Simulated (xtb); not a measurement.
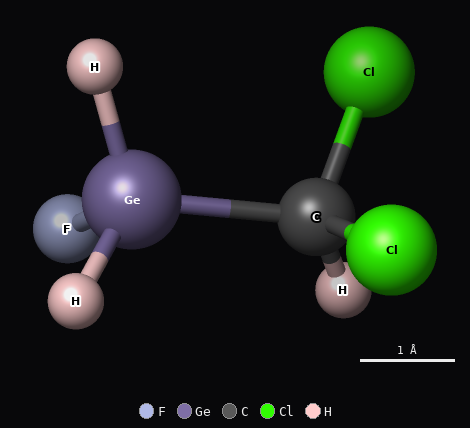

Figure 1. The structure as given in the input (ball-and-stick view, seen at a tilt). Sticks mark near contacts.

**Geometry relaxation, with input and output: CH$_{3}$Cl$_{2}$FGe (part 1 of 2)**

The run: geometry relaxation of CH$_{3}$Cl$_{2}$FGe, SMILES [F][GeH2][CH](Cl)Cl. Method and program: GFN2-xTB (xtb 6.7.1).

The geometry comes from this level: GFN2-xTB.

## Output
```
* xtb version 6.7.1
   ID    Z sym.   atoms
    1    9 f      1
    2   32 ge     2
    3    6 c      3
    4   17 cl     4, 5
    5    1 h      6-8

           -------------------------------------------------
          |                Calculation Setup                |
           -------------------------------------------------

          program call               : xtb --gfn 2 --chrg 0 -o vtight --parallel 1 -- mol.coord
          coordinate file            : mol.coord
          omp threads                :                     1

           -------------------------------------------------
          |                 G F N 2 - x T B                 |
           -------------------------------------------------

      * Hamiltonian:
        H0-scaling (s, p, d)           1.850000    2.230000    2.230000
        zeta-weighting                 0.500000
      * Dispersion:
        s8                             2.700000
        a1                             0.520000
        a2                             5.000000
        s9                             5.000000
      * Repulsion:
        kExp                           1.500000    1.000000
        rExp                           1.000000
      * Coulomb:
        alpha                          2.000000
        third order                    shell-resolved
        anisotropic                    true
        a3                             3.000000
        a5                             4.000000
        cn-shift                       1.200000
        cn-exp                         4.000000
        max-rad                        5.000000

          ...................................................
          :                      SETUP                      :
          :.................................................:
          :  # basis functions                  41          :
          :  # atomic orbitals                  38          :
          :  # shells                           16          :
          :  # electrons                        32          :
          :  max. iterations                   250          :
          :  Hamiltonian                  GFN2-xTB          :
          :  restarted?                      false          :
          :  GBSA solvation                  false          :
          :  PC potential                    false          :
          :  electronic temp.          300.0000000     K    :
          :  accuracy                    1.0000000          :
          :  -> integral cutoff          0.2500000E+02      :
          :  -> integral neglect         0.1000000E-07      :
          :  -> SCF convergence          0.1000000E-05 Eh   :
          :  -> wf. convergence          0.1000000E-03 e    :
          :  Broyden damping             0.4000000          :
          :  net charge                          0          :
          :  unpaired electrons                  0          :
          ...................................................

 iter      E             dE          RMSdq      gap      omega  full diag
   1    -19.3331207 -0.193331E+02  0.544E+00    5.24       0.0  T
   2    -19.3486429 -0.155223E-01  0.106E+01    5.55       1.0  T
   3    -19.4102507 -0.616078E-01  0.912E+00    5.60       1.0  T
   4    -19.5028638 -0.926131E-01  0.432E-01    5.77       1.0  T
   5    -19.5042852 -0.142138E-02  0.299E-01    5.75       1.0  T
   6    -19.5044520 -0.166821E-03  0.152E-01    5.76       1.0  T
   7    -19.5044596 -0.758513E-05  0.550E-02    5.75       1.0  T
   8    -19.5044646 -0.498282E-05  0.244E-02    5.75       1.4  T
   9    -19.5044656 -0.962788E-06  0.208E-02    5.75       1.7  T
  10    -19.5044665 -0.881409E-06  0.665E-03    5.75       5.3  T
  11    -19.5044665 -0.441833E-07  0.273E-03    5.75      12.9  T
  12    -19.5044665 -0.121555E-07  0.888E-04    5.75      39.8  T
  13    -19.5044665 -0.159617E-08  0.427E-04    5.75      82.8  T

   *** convergence criteria satisfied after 13 iterations ***

         #    Occupation            Energy/Eh            Energy/eV
      -------------------------------------------------------------
         1        2.0000           -1.0798671             -29.3847
       ...           ...                  ...                  ...
        10        2.0000           -0.5105103             -13.8917
        11        2.0000           -0.4948449             -13.4654
        12        2.0000           -0.4740086             -12.8984
        13        2.0000           -0.4515960             -12.2886
        14        2.0000           -0.4466608             -12.1543
        15        2.0000           -0.4410660             -12.0020
        16        2.0000           -0.4205494             -11.4437 (HOMO)
        17                         -0.2093583              -5.6969 (LUMO)
        18                         -0.1844934              -5.0203
        19                         -0.1668279              -4.5396
        20                         -0.1506286              -4.0988
        21                         -0.0872176              -2.3733
       ...                                ...                  ...
        38                          1.0600434              28.8453
      -------------------------------------------------------------
                  HL-Gap            0.2111911 Eh            5.7468 eV
             Fermi-level           -0.3149539 Eh           -8.5703 eV

 SCC (total)                   0 d,  0 h,  0 min,  0.016 sec
 SCC setup                      ...        0 min,  0.000 sec (  0.957%)
 Dispersion                     ...        0 min,  0.000 sec (  0.757%)
 classical contributions        ...        0 min,  0.000 sec (  0.127%)
 integral evaluation            ...        0 min,  0.003 sec ( 15.700%)
 iterations                     ...        0 min,  0.009 sec ( 53.363%)
 molecular gradient             ...        0 min,  0.004 sec ( 27.762%)
 printout                       ...        0 min,  0.000 sec (  1.220%)

         :::::::::::::::::::::::::::::::::::::::::::::::::::::
         ::                     SUMMARY                     ::
         :::::::::::::::::::::::::::::::::::::::::::::::::::::
         :: total energy             -19.458122103277 Eh    ::
         :: gradient norm              0.000717095282 Eh/a0 ::
         :: HOMO-LUMO gap              5.746802152894 eV    ::
         ::.................................................::
         :: SCC energy               -19.504462042817 Eh    ::
         :: -> isotropic ES            0.014422484759 Eh    ::
         :: -> anisotropic ES          0.000464760066 Eh    ::
         :: -> anisotropic XC          0.002103378096 Eh    ::
         :: -> dispersion             -0.005886416860 Eh    ::
         :: repulsion energy           0.046339939540 Eh    ::
         :: add. restraining           0.000000000000 Eh    ::
         :: total charge              -0.000000000000 e     ::
         :::::::::::::::::::::::::::::::::::::::::::::::::::::

      -----------------------------------------------------------
     |                   =====================                   |
     |                        A N C O P T                        |
     |                   =====================                   |
     |               Approximate Normal Coordinate               |
     |                Rational Function Optimizer                |
      -----------------------------------------------------------
      -----------------------------------------------------------
     |                   =====================                   |
     |                        A N C O P T                        |
     |                   =====================                   |
     |               Approximate Normal Coordinate               |
     |                Rational Function Optimizer                |
      -----------------------------------------------------------

          ...................................................
          :                      SETUP                      :
          :.................................................:
          :   optimization level         verytight          :
          :   max. optcycles                   200          :
          :   ANC micro-cycles                  20          :
          :   degrees of freedom                18          :
          :.................................................:
          :   RF solver                   davidson          :
          :   write xtbopt.log                true          :
          :   linear?                        false          :
          :   energy convergence         0.1000000E-06 Eh   :
          :   grad. convergence          0.2000000E-03 Eh/α :
          :   maxmium RF displ.          1.0000000          :
          :   Hlow (freq-cutoff)         0.1000000E-01      :
          :   Hmax (freq-cutoff)         5.0000000          :
          :   S6 in model hess.         20.0000000          :
          ...................................................

generating ANC from exact Hessian ...
Using Lindh-Hessian (1995)
 Shifting diagonal of input Hessian by    7.5300425473167915E-003
 Lowest  eigenvalues of input Hessian
    0.000000    0.000000    0.000000    0.000000    0.000000    0.000000
    0.010000    0.013374    0.015099    0.020437    0.023288    0.024691
    0.038577    0.040704    0.060654    0.072447    0.108684    0.212011
 Highest eigenvalues
    0.408153    0.549606    0.752596    1.016788    1.034524    1.115937

........................................................................
.............................. CYCLE    1 ..............................
........................................................................

 iter      E             dE          RMSdq      gap      omega  full diag
   1    -19.5044665 -0.195045E+02  0.177E-04    5.75       0.0  T
   2    -19.5044665 -0.253841E-10  0.127E-04    5.75     278.1  T
   3    -19.5044665 -0.154827E-10  0.112E-04    5.75     314.8  T
     SCC iter.                  ...        0 min,  0.003 sec
     gradient                   ...        0 min,  0.004 sec
 * total energy  :   -19.4581221 Eh     change       -0.6735696E-09 Eh
   gradient norm :     0.0007192 Eh/α   predicted     0.0000000E+00 (-100.00%)
   displ. norm   :     0.0075255 α      lambda       -0.1466407E-05
   maximum displ.:     0.0036918 α      in ANC's #11, #3, #4, ...

........................................................................
.............................. CYCLE    2 ..............................
........................................................................

 iter      E             dE          RMSdq      gap      omega  full diag
   1    -19.5045102 -0.195045E+02  0.206E-02    5.75       0.0  T
   2    -19.5045102 -0.250400E-07  0.119E-02    5.75       3.0  T
   3    -19.5045102 -0.119107E-07  0.329E-03    5.75      10.7  T
   4    -19.5045102  0.153399E-08  0.228E-03    5.75      15.5  T
   5    -19.5045102 -0.145562E-07  0.136E-03    5.75      26.1  T
   6    -19.5045103 -0.107600E-07  0.776E-04    5.75      45.6  T
   7    -19.5045103 -0.308851E-08  0.538E-04    5.75      65.7  T
     SCC iter.                  ...        0 min,  0.004 sec
     gradient                   ...        0 min,  0.004 sec
 * total energy  :   -19.4581231 Eh     change       -0.9646929E-06 Eh
   gradient norm :     0.0003295 Eh/α   predicted    -0.7341527E-06 ( -23.90%)
   displ. norm   :     0.0049187 α      lambda       -0.3570921E-06
   maximum displ.:     0.0027640 α      in ANC's #3, #4, #1, ...

........................................................................
.............................. CYCLE    3 ..............................
........................................................................

 iter      E             dE          RMSdq      gap      omega  full diag
   1    -19.5045212 -0.195045E+02  0.104E-02    5.75       0.0  T
   2    -19.5045212 -0.150022E-07  0.739E-03    5.75       4.8  T
   3    -19.5045212 -0.871523E-09  0.222E-03    5.75      16.0  T
   4    -19.5045212  0.873765E-09  0.717E-04    5.75      49.3  T
   5    -19.5045212 -0.194075E-08  0.266E-04    5.75     132.9  T
     SCC iter.                  ...        0 min,  0.003 sec
     gradient                   ...        0 min,  0.004 sec
 * total energy  :   -19.4581233 Eh     change       -0.2130447E-06 Eh
   gradient norm :     0.0002198 Eh/α   predicted    -0.1804252E-06 ( -15.31%)
   displ. norm   :     0.0033990 α      lambda       -0.1817388E-06
   maximum displ.:     0.0026378 α      in ANC's #1, #2, #8, ...

........................................................................
.............................. CYCLE    4 ..............................
........................................................................

 iter      E             dE          RMSdq      gap      omega  full diag
   1    -19.5045173 -0.195045E+02  0.749E-03    5.75       0.0  T
   2    -19.5045173 -0.309640E-08  0.511E-03    5.75       6.9  T
   3    -19.5045173 -0.253095E-09  0.802E-04    5.75      44.1  T
   4    -19.5045173 -0.185501E-09  0.118E-04    5.75     298.8  T
     SCC iter.                  ...        0 min,  0.003 sec
     gradient                   ...        0 min,  0.004 sec
 * total energy  :   -19.4581235 Eh     change       -0.1684009E-06 Eh
   gradient norm :     0.0000750 Eh/α   predicted    -0.9004305E-07 ( -46.53%)
   displ. norm   :     0.0035180 α      lambda       -0.5717567E-07
   maximum displ.:     0.0032894 α      in ANC's #1, #2, #3, ...

........................................................................
.............................. CYCLE    5 ..............................
........................................................................

 iter      E             dE          RMSdq      gap      omega  full diag
   1    -19.5045171 -0.195045E+02  0.541E-03    5.75       0.0  T
   2    -19.5045171 -0.685027E-09  0.347E-03    5.75      10.2  T
   3    -19.5045171  0.112859E-08  0.631E-04    5.75      56.0  T
   4    -19.5045171 -0.399986E-09  0.563E-04    5.75      62.7  T
     SCC iter.                  ...        0 min,  0.003 sec
     gradient                   ...        0 min,  0.004 sec
 * total energy  :   -19.4581235 Eh     change       -0.5261247E-07 Eh
   gradient norm :     0.0000427 Eh/α   predicted    -0.2750227E-07 ( -47.73%)
   displ. norm   :     0.0025260 α      lambda       -0.2609846E-07
   maximum displ.:     0.0024188 α      in ANC's #1, #2, #7, ...

   *** GEOMETRY OPTIMIZATION CONVERGED AFTER 5 ITERATIONS ***

------------------------------------------------------------------------
 total energy gain   :        -0.0000014 Eh       -0.0009 kcal/mol
 total RMSD          :         0.0047013 a0        0.0025 Å
 total power (kW/mol):        -0.0007348 (step)   -0.0705 (real)
------------------------------------------------------------------------
```

Cost: the xtb run behind this (8 atoms in its input) took 0.15 s of wall time on one thread of Intel Xeon at 2.7 GHz. The command was `xtb --gfn 2 --chrg 0 -o vtight --parallel 1 -- mol.coord | tee out.txt`. The host was shared with other jobs, which can slow a run.
